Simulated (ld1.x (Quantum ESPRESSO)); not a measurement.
**Pseudopotential generation, with input and output: Cr**

System: chromium (Cr, Z = 24), core [Ar], reference valence 3d5 4s1 4p0, valence charge 6.
Method: ultrasoft potential, PBE, scalar-relativistic, made with ld1.x (Quantum ESPRESSO) 7.5.

**Input file**
```
 &input
   title='Cr', zed=24., rel=1, dft='PBE', iswitch=3,
   config='[Ar] 3d5 4s1 4p0',
   nld=3, rlderiv=2.60, eminld=-2.0, emaxld=5.0, deld=0.02
 /
 &inputp
   pseudotype=3, tm=.true., lloc=-1, rcloc=0.90,
   nlcc=.true., new_core_ps=.true.,
   which_augfun='PSQ', rmatch_augfun=1.10,
   file_pseudopw='Cr.UPF', file_wfcaegen='ae.wfc', file_wfcncgen='nc.wfc', file_beta='beta', file_chi='chi', file_wfcusgen='us.wfc'
 /
6
4S  1  0   1.00   0.00  1.80  2.40  0.0
4S  1  0   0.00   0.45  1.80  2.40  0.0
4P  2  1   0.00   0.00  1.05  1.15  0.0
4P  2  1   0.00   0.80  1.05  1.15  0.0
3D  3  2   5.00   0.00  1.15  1.55  0.0
3D  3  2   0.00   0.30  1.15  1.55  0.0
 &test
   configts(1)='3d5 4s1 4p0'
 /
```

**Input of the test run**
```
 &input
   title='Cr', zed=24., rel=1, dft='PBE', iswitch=2,
   config='[Ar] 3d5 4s1 4p0'
 /
 &test
   file_pseudo='Cr.UPF', nconf=8,
   configts(1)='3d5 4s1 4p0',
   configts(2)='3d5 4s0 4p0',
   configts(3)='3d4 4s0 4p0',
   configts(4)='3d3 4s0 4p0',
   configts(5)='3d5.5 4s0.5 4p0',
   configts(6)='3d6 4s0 4p0',
   configts(7)='3d4 4s2 4p0',
   configts(8)='3d2 4s0 4p0'
 /
```

Command:
```bash
ld1.x < Cr.in > Cr.out
```

**Log**
```
     Program LD1 v.7.5
     --------------------------- All-electron run ----------------------------

     Cr
     scalar relativistic calculation

     atomic number is 24.00
     dft =PBE   lsd =0 sic =0 latt =0  beta=0.20 tr2=1.0E-14
     Exchange-correlation= PBE
                           (   1   4   3   4   0   0   0)
     mesh =1183 r(mesh) =  99.18097 a.u. xmin = -7.00 dx = 0.01250
     1 Ry =  13.60569312 eV, c = 137.03599908

     n l     nl                  e(Ry)          e(Ha)          e(eV)
     1 0     1S 1( 2.00)      -432.2430      -216.1215     -5880.9659
     2 0     2S 1( 2.00)       -49.0343       -24.5172      -667.1462
     2 1     2P 1( 6.00)       -41.2106       -20.6053      -560.6988
     3 0     3S 1( 2.00)        -5.4382        -2.7191       -73.9910
     3 1     3P 1( 6.00)        -3.3400        -1.6700       -45.4429
     3 2     3D 1( 5.00)        -0.2141        -0.1070        -2.9129
     4 0     4S 1( 1.00)        -0.2945        -0.1473        -4.0069
     4 1     4P 1( 0.00)        -0.0727        -0.0363        -0.9885

     final scf error:  2.9E-15 reached in  30 iterations

     Etot =   -2101.058399 Ry,   -1050.529200 Ha,  -28586.355814 eV

     Ekin =    2122.324354 Ry,    1061.162177 Ha,   28875.693865 eV
     Encl =   -5013.937674 Ry,   -2506.968837 Ha,  -68218.097330 eV
     Eh   =     887.776586 Ry,     443.888293 Ha,   12078.815786 eV
     Exc  =     -97.221665 Ry,     -48.610832 Ha,   -1322.768135 eV

     normalization and overlap integrals

     s(1S/1S) =  1.000000  <r> =   0.0636  <r2> =    0.0054  r(max) =   0.0417
     s(2S/2S) =  1.000000  <r> =   0.2931  <r2> =    0.1015  r(max) =   0.2428
     s(2P/2P) =  1.000000  <r> =   0.2598  <r2> =    0.0831  r(max) =   0.1988
     s(3S/3S) =  1.000000  <r> =   0.9019  <r2> =    0.9400  r(max) =   0.7764
     s(3P/3P) =  1.000000  <r> =   0.9660  <r2> =    1.1034  r(max) =   0.7961
     s(3D/3D) =  1.000000  <r> =   1.5165  <r2> =    3.3298  r(max) =   0.8369
     s(4S/4S) =  1.000000  <r> =   3.4357  <r2> =   13.7956  r(max) =   2.7441
     s(4P/4P) =  1.000000  <r> =   5.2574  <r2> =   33.3166  r(max) =   3.9430

     ------------------------ End of All-electron run ------------------------

     --------------------- Generating US pseudopotential ---------------------

      Generating local potential from pseudized AE potential:
      Matching radius rcloc =   0.9000

      Local pseudo, rcloc= 0.902 Estimated cut-off energy=    30.26 Ry

      Computing core charge for nlcc:

       r > 1.20 : true rho core
      Core charge pseudized with two Bessel functions
      Integrated core pseudo-charge :  10.21
      Wfc-us  4S rcutus= 2.392  Estimated cut-off energy=     7.44 Ry
      Wfc-us  4S rcutus= 2.392  Estimated cut-off energy=     8.49 Ry
      Wfc-us  4P rcutus= 1.158  Estimated cut-off energy=    77.55 Ry
      Wfc-us  4P rcutus= 1.158  Estimated cut-off energy=    84.93 Ry
      Wfc-us  3D rcutus= 1.564  Estimated cut-off energy=    46.81 Ry
      Wfc-us  3D rcutus= 1.564  Estimated cut-off energy=    50.11 Ry

     Q pseudized with Bessel functions
     Expected ecutrho=     327.8116 due to l1=  2   l2=  2

     ------------------- End of pseudopotential generation -------------------

     --------------------------- All-electron run ----------------------------

     Cr
     scalar relativistic calculation

     atomic number is 24.00
     dft =PBE   lsd =0 sic =0 latt =0  beta=0.20 tr2=1.0E-14
     Exchange-correlation= PBE
                           (   1   4   3   4   0   0   0)
     mesh =1183 r(mesh) =  99.18097 a.u. xmin = -7.00 dx = 0.01250
     1 Ry =  13.60569312 eV, c = 137.03599908

     n l     nl                  e(Ry)          e(Ha)          e(eV)
     1 0     1S 1( 2.00)      -432.2430      -216.1215     -5880.9659
     2 0     2S 1( 2.00)       -49.0343       -24.5172      -667.1462
     2 1     2P 1( 6.00)       -41.2106       -20.6053      -560.6988
     3 0     3S 1( 2.00)        -5.4382        -2.7191       -73.9910
     3 1     3P 1( 6.00)        -3.3400        -1.6700       -45.4429
     3 2     3D 1( 5.00)        -0.2141        -0.1070        -2.9129
     4 0     4S 1( 1.00)        -0.2945        -0.1473        -4.0069
     4 1     4P 1( 0.00)        -0.0727        -0.0363        -0.9885

     final scf error:  2.9E-15 reached in  30 iterations

     Etot =   -2101.058399 Ry,   -1050.529200 Ha,  -28586.355814 eV

     Ekin =    2122.324354 Ry,    1061.162177 Ha,   28875.693865 eV
     Encl =   -5013.937674 Ry,   -2506.968837 Ha,  -68218.097330 eV
     Eh   =     887.776586 Ry,     443.888293 Ha,   12078.815786 eV
     Exc  =     -97.221665 Ry,     -48.610832 Ha,   -1322.768135 eV

     normalization and overlap integrals

     s(1S/1S) =  1.000000  <r> =   0.0636  <r2> =    0.0054  r(max) =   0.0417
     s(2S/2S) =  1.000000  <r> =   0.2931  <r2> =    0.1015  r(max) =   0.2428
     s(2P/2P) =  1.000000  <r> =   0.2598  <r2> =    0.0831  r(max) =   0.1988
     s(3S/3S) =  1.000000  <r> =   0.9019  <r2> =    0.9400  r(max) =   0.7764
     s(3P/3P) =  1.000000  <r> =   0.9660  <r2> =    1.1034  r(max) =   0.7961
     s(3D/3D) =  1.000000  <r> =   1.5165  <r2> =    3.3298  r(max) =   0.8369
     s(4S/4S) =  1.000000  <r> =   3.4357  <r2> =   13.7956  r(max) =   2.7441
     s(4P/4P) =  1.000000  <r> =   5.2574  <r2> =   33.3166  r(max) =   3.9430

     ------------------------ End of All-electron run ------------------------

     Computing logarithmic derivative in   2.59404

       Warning: n=2, l=1 expected 0 nodes, found 1
       Setting wfc to zero for this iteration
       (This warning will only be printed once per wavefunction)

       Zero norm: self consistency problem; state:  3 (l=  1, j=0.0)
     Computing logarithmic derivative in   2.59404
     Computing the partial wave expansion
     R is outside the sphere for l=    0 j= 0.00
     R is outside the sphere for l=    0 j= 0.00
     R is outside the sphere for l=    1 j= 0.00
     R is outside the sphere for l=    1 j= 0.00
     R is outside the sphere for l=    2 j= 0.00
     R is outside the sphere for l=    2 j= 0.00

     ---------------------- Testing the pseudopotential ----------------------

     Cr
     scalar relativistic calculation

     atomic number is 24.00   valence charge is  6.00
     dft =PBE   lsd =0 sic =0 latt =0  beta=0.20 tr2=1.0E-14
     mesh =1183 r(mesh) =  99.18097 xmin = -7.00 dx = 0.01250

     n l     nl             e AE (Ry)        e PS (Ry)    De AE-PS (Ry)
     3 2     3D   1( 5.00)       -0.21409       -0.21409        0.00000
     1 0     4S   1( 1.00)       -0.29450       -0.29450        0.00000
     2 1     4P   1( 0.00)       -0.07265       -0.07265        0.00000

     eps = 2.4E-15  iter =  6

     Etot =   -2101.058399 Ry,   -1050.529200 Ha,  -28586.355814 eV
     Etotps =   -38.213308 Ry,     -19.106654 Ha,    -519.918539 eV

     Ekin =      17.799673 Ry,       8.899836 Ha,     242.176885 eV
     Encl =     -71.789766 Ry,     -35.894883 Ha,    -976.749527 eV
     Ehrt =      19.550030 Ry,       9.775015 Ha,     265.991714 eV
     Ecxc =     -26.173200 Ry,     -13.086600 Ha,    -356.104529 eV
     (Ecc =     -17.858556 Ry,      -8.929278 Ha,    -242.978032 eV)
     Epseu=      22.399955 Ry,      11.199978 Ha,     304.766917 eV

     ---------------------- End of pseudopotential test ----------------------
```

**Output of the test run (extracts)**
```
     ---------------------- Testing the pseudopotential ----------------------

     Cr
     scalar relativistic calculation

     atomic number is 24.00   valence charge is  6.00
     dft =PBE   lsd =0 sic =0 latt =0  beta=0.20 tr2=1.0E-14
     mesh =1183 r(mesh) =  99.18097 xmin = -7.00 dx = 0.01250

     n l     nl             e AE (Ry)        e PS (Ry)    De AE-PS (Ry)
     3 2     3D   1( 5.00)       -0.21409       -0.21409        0.00000
     1 0     4S   1( 1.00)       -0.29450       -0.29450        0.00000
     2 1     4P   1( 0.00)       -0.07265       -0.07265        0.00000

     eps = 2.4E-15  iter =  6

     Etot =   -2101.058399 Ry,   -1050.529200 Ha,  -28586.355814 eV
     Etotps =   -38.213308 Ry,     -19.106654 Ha,    -519.918539 eV

     Ekin =      17.799673 Ry,       8.899836 Ha,     242.176885 eV
     Encl =     -71.789766 Ry,     -35.894883 Ha,    -976.749527 eV
     Ehrt =      19.550030 Ry,       9.775015 Ha,     265.991714 eV
     Ecxc =     -26.173200 Ry,     -13.086600 Ha,    -356.104529 eV
     (Ecc =     -17.858556 Ry,      -8.929278 Ha,    -242.978032 eV)
     Epseu=      22.399955 Ry,      11.199978 Ha,     304.766917 eV

     ---------------------- End of pseudopotential test ----------------------

     ---------------------- Testing the pseudopotential ----------------------

     Cr
     scalar relativistic calculation

     atomic number is 24.00   valence charge is  6.00
     dft =PBE   lsd =0 sic =0 latt =0  beta=0.20 tr2=1.0E-14
     mesh =1183 r(mesh) =  99.18097 xmin = -7.00 dx = 0.01250

     n l     nl             e AE (Ry)        e PS (Ry)    De AE-PS (Ry)
     3 2     3D   1( 5.00)       -0.72577       -0.72418       -0.00158
     1 0     4S   1( 0.00)       -0.73147       -0.73370        0.00223
     2 1     4P   1( 0.00)       -0.44104       -0.44104        0.00000

     eps = 2.3E-15  iter =  7

     Etot =   -2100.551196 Ry,   -1050.275598 Ha,  -28579.454958 eV
     Etotps =   -37.705192 Ry,     -18.852596 Ha,    -513.005271 eV
     dEtot_ae =       0.507204 Ry
     dEtot_ps =       0.508116 Ry,   Delta E=      -0.000912 Ry

     Ekin =      18.274640 Ry,       9.137320 Ha,     248.639146 eV
     Encl =     -68.580788 Ry,     -34.290394 Ha,    -933.089152 eV
     Ehrt =      16.694789 Ry,       8.347394 Ha,     227.144173 eV
     Ecxc =     -25.962294 Ry,     -12.981147 Ha,    -353.235008 eV
     (Ecc =     -17.858556 Ry,      -8.929278 Ha,    -242.978032 eV)
     Epseu=      21.868461 Ry,      10.934231 Ha,     297.535570 eV

     ---------------------- End of pseudopotential test ----------------------

     ---------------------- Testing the pseudopotential ----------------------

     Cr
     scalar relativistic calculation

     atomic number is 24.00   valence charge is  6.00
     dft =PBE   lsd =0 sic =0 latt =0  beta=0.20 tr2=1.0E-14
     mesh =1183 r(mesh) =  99.18097 xmin = -7.00 dx = 0.01250

     n l     nl             e AE (Ry)        e PS (Ry)    De AE-PS (Ry)
     3 2     3D   1( 4.00)       -1.67988       -1.70455        0.02467  !
     1 0     4S   1( 0.00)       -1.37009       -1.38069        0.01060  !
     2 1     4P   1( 0.00)       -0.98872       -0.98872        0.00000

     eps = 9.4E-15  iter = 11

     Etot =   -2099.371357 Ry,   -1049.685678 Ha,  -28563.402430 eV
     Etotps =   -36.517642 Ry,     -18.258821 Ha,    -496.847826 eV
     dEtot_ae =       1.687043 Ry
     dEtot_ps =       1.695666 Ry,   Delta E=      -0.008624 Ry

     Ekin =      16.122538 Ry,       8.061269 Ha,     219.358303 eV
     Encl =     -61.102762 Ry,     -30.551381 Ha,    -831.345429 eV
     Ehrt =      12.182877 Ry,       6.091438 Ha,     165.756483 eV
     Ecxc =     -25.059172 Ry,     -12.529586 Ha,    -340.947404 eV
     (Ecc =     -17.858556 Ry,      -8.929278 Ha,    -242.978032 eV)
     Epseu=      21.338878 Ry,      10.669439 Ha,     290.330222 eV

     ---------------------- End of pseudopotential test ----------------------

     ---------------------- Testing the pseudopotential ----------------------

     Cr
     scalar relativistic calculation

     atomic number is 24.00   valence charge is  6.00
     dft =PBE   lsd =0 sic =0 latt =0  beta=0.20 tr2=1.0E-14
     mesh =1183 r(mesh) =  99.18097 xmin = -7.00 dx = 0.01250

     n l     nl             e AE (Ry)        e PS (Ry)    De AE-PS (Ry)
     3 2     3D   1( 3.00)       -2.87533       -2.98222        0.10689  !
     1 0     4S   1( 0.00)       -2.13084       -2.13084        0.00000
     2 1     4P   1( 0.00)       -1.66504       -1.66504        0.00000

     eps = 4.9E-15  iter = 10

     Etot =   -2097.111372 Ry,   -1048.555686 Ha,  -28532.653769 eV
     Etotps =   -34.197111 Ry,     -17.098555 Ha,    -465.275396 eV
     dEtot_ae =       3.947027 Ry
     dEtot_ps =       4.016197 Ry,   Delta E=      -0.069170 Ry

     Ekin =      12.824675 Ry,       6.412337 Ha,     174.488586 eV
     Encl =     -50.282599 Ry,     -25.141299 Ha,    -684.129607 eV
     Ehrt =       7.608679 Ry,       3.804339 Ha,     103.521348 eV
     Ecxc =     -23.722741 Ry,     -11.861370 Ha,    -322.764329 eV
     (Ecc =     -17.858556 Ry,      -8.929278 Ha,    -242.978032 eV)
     Epseu=      19.374875 Ry,       9.687438 Ha,     263.608606 eV

     ---------------------- End of pseudopotential test ----------------------
```

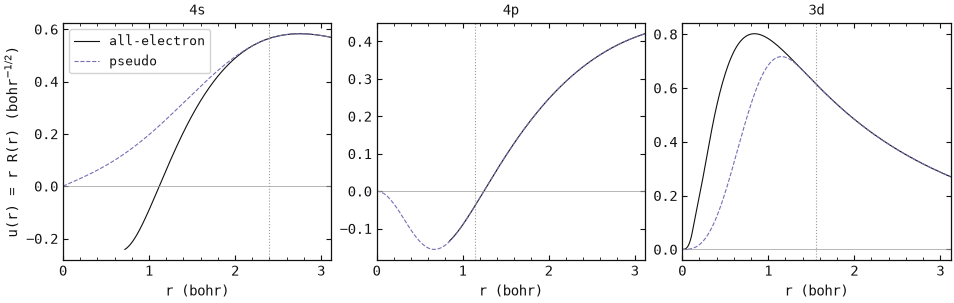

All-electron valence functions (solid) with their pseudo partners (dashed). Dotted lines mark the matching radii. The innermost oscillations of some all-electron curves aren't drawn. Pseudo-waves: 4s has no node; 4p has a node at about 1.2 bohr; 3d has no node. The node in 4p is a flaw: the lowest valence state of a channel should be nodeless, and the radius lies inside the outermost all-electron node (4p 1.15 bohr against 1.25).

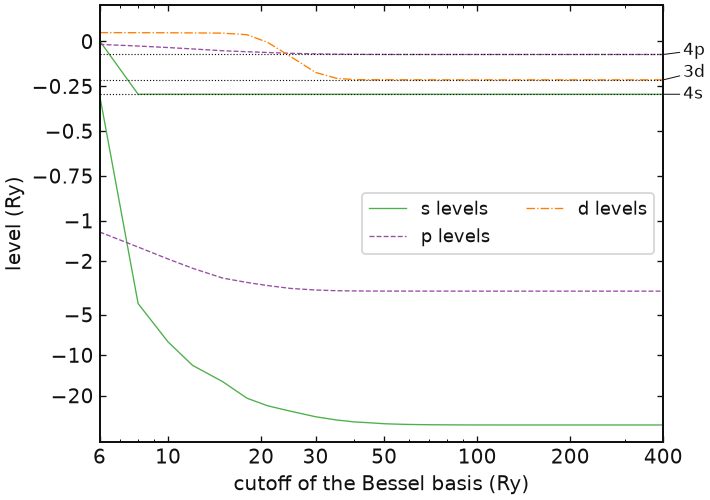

The pseudo-atom Hamiltonian at the reference potential is diagonalised in spherical Bessel functions (20 bohr box) up to the cutoff. Curves: the lowest levels of each channel that holds a bound state. Dotted lines: the all-electron valence levels.

- Ghost states: below the valence levels: s at -449.6 eV, p at -45.4 eV. A ghost is a state of the pseudo-atom that lies below a valence level of its channel, or is bound in a channel without one, and matches no all-electron valence level; bound levels above the valence ones can be real empty states. The p ghost lies close to the 3p core level of the all-electron atom (-3.34 Ry), so the potential binds a state that should have stayed in the core. In Ry: s -33.04, p -3.34.
- Onset of the ghost: the lowest s curve lies clearly below the lowest valence level of its channel from about 8 Ry on and ends at -33.04 Ry.
- All-electron valence levels: 4s: -0.29 Ry; 4p: -0.07 Ry; 3d: -0.21 Ry.

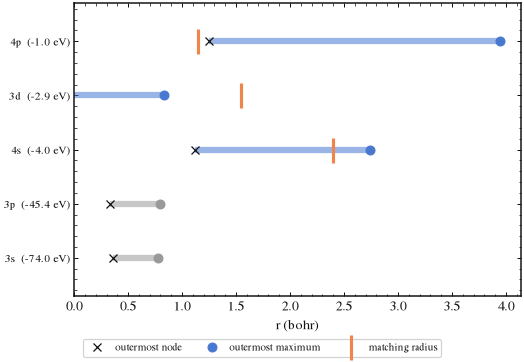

Outer shells of the all-electron reference atom: each bar runs from the outermost node (or the nucleus) to the outermost maximum of u(r); the tick is the radius chosen for the pseudo-wave. Shells without a tick have no pseudo-wave of their own. Levels, nodes and maxima are from ld1.x, scalar-relativistic.

- Radii against the shells: 4s: 2.40 bohr, between node and maximum; 3d: 1.55 bohr, outside the maximum; 4p: 1.15 bohr, inside the outermost node.

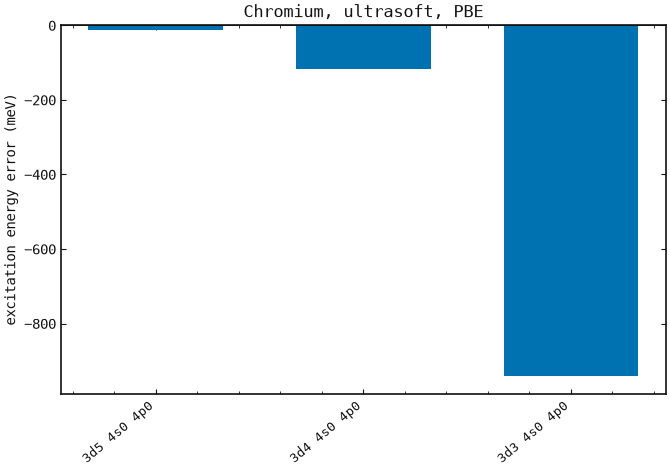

Errors, all-electron minus pseudo, of the energies of valence configurations relative to the unpolarised reference 3d5 4s1 4p0. Not all tests gave a result: test run stopped at test 4 of 7 (negative rho).

- Worst configuration: 3d3 4s0 4p0 (charge +3): the error is -941 meV on an all-electron energy of +53.70 eV relative to the reference, or 1.8 %.
- Configurations within 10 meV and within 50 meV: 0 and 1 of 3.
- Errors in meV: 3d5 4s0 4p0: -12; 3d4 4s0 4p0: -117; 3d3 4s0 4p0: -941. The potential isn't sound: its ghost test gives ghost states below the valence levels: s at -449.6 eV, p at -45.4 eV.

**Results in brief**

- outcome: generated, with a ghost state; ld1.x warns of wrong node counts
- cutoffs needed: 40 Ry and 70 Ry (the cutoffs, on a coarse ladder, from which the occupation-weighted sum of valence levels, in a spherical-Bessel basis at the reference potential, stays within 10 and 1 mRy of its value at 400 Ry); ghost states and empty shells don't enter this sum
- ghost test: ghost states below the valence levels: s at -449.6 eV, p at -45.4 eV (spherical-Bessel basis up to 400 Ry, 20 bohr box)
- configuration tests: test run stopped at test 4 of 7 (negative rho)
- lowest eigenvalue of the overlap operator S in a Bessel basis (separate test): 0.21 (s channel)
- density cutoff estimated by the generator: 328 Ry
- largest excitation error among the tests solved: -941 meV (all-electron minus pseudo) for 3d3 4s0 4p0
- range over which the phases arctan(r u′/u) at the test radius agree within 0.05 rad (a looser test near the poles than one of phase shifts): s: up to about 3.7 Ry; p: over the whole range computed; d: over the whole range computed
- hardware: 1 CPU thread, shared host
- wall time: 0.96 s

**Notes**

The potential has a bound ghost state, so it can't be used as it stands. An excitation error of 941 meV in its own tests makes this a poorly transferable potential. ld1.x warns that it found 1 node in place of 0 for 4p. It picks states by counting nodes, so it can end on another state than the one meant. The reference test prints no difference at all for 4p, which can mean that ld1.x kept the all-electron value without solving for the state; the Bessel test puts 4p at −0.0726 Ry against −0.0727 Ry.
